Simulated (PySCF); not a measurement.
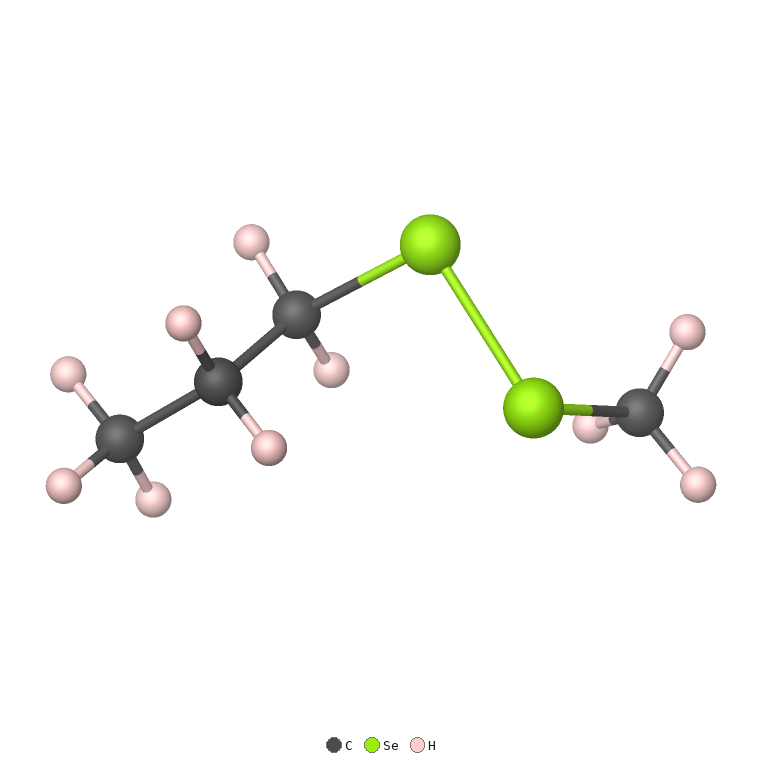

The geometry was computed by an optimisation with GFN2-xTB. No frequency run is at hand to confirm it as a minimum. Method: PBE0/def2-SVPD, gas phase (PySCF 2.14.0). Excitations: vertical, linear response.

Computed properties:

The species is C4H10Se2 (`CCC[Se][Se]C`).
- dipole moment: 1.85 D
- HOMO energy (Kohn–Sham orbital): −6.46 eV
- LUMO energy (Kohn–Sham orbital): −1.01 eV
- HOMO–LUMO gap: 5.46 eV
- mean static polarisability: 109.6 bohr³
- lowest vertical singlet excitation: 4.02 eV
- its oscillator strength: 0.003
- brightest of the 8 lowest singlets: 5.99 eV
- its oscillator strength: 0.05

The geometry is semi-empirical. Around Se such bond lengths and angles can be off by a tenth of an ångström or more and by several degrees, and values that hang on the shape move with them.

The TDDFT PBE0/def2-SVPD run behind this (16 atoms in its input) took 61 s on one thread (processor not recorded).
